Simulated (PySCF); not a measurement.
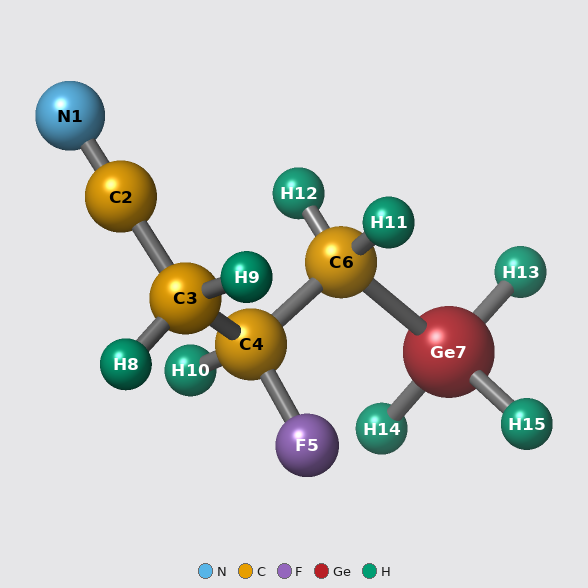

The computed structure is the end point of a GFN2-xTB optimisation. No frequency run is at hand to confirm it as a minimum. Electric field gradients from the ground-state density, B3LYP/pcJ-1 (pcSseg-1 on Ge) (PySCF 2.14.0), non-relativistic apart from any core potentials.

Give the largest field-gradient component, the quadrupole coupling constant and the asymmetry for 14N at N1 (Q = 20.44 mb), 73Ge at Ge7 (Q = −196 mb).

```json
{"atom": "N1", "V_zz (a.u.)": "−0.986", "e²qQ/h (MHz)": "−4.73", "η": "0.05"}
{"atom": "Ge7", "V_zz (a.u.)": "0.493", "e²qQ/h (MHz)": "−22.7", "η": "0.25"}
```

The geometry is semi-empirical. Around Ge such bond lengths and angles can be off by a tenth of an ångström or more and by several degrees, and values that hang on the shape move with them.

Timing: the PySCF run behind this (15 atoms in its input) took 2.1 min on one thread of Arm Neoverse V1, with a peak memory of 1.2 GiB. The host was shared with other jobs, which can slow a run.
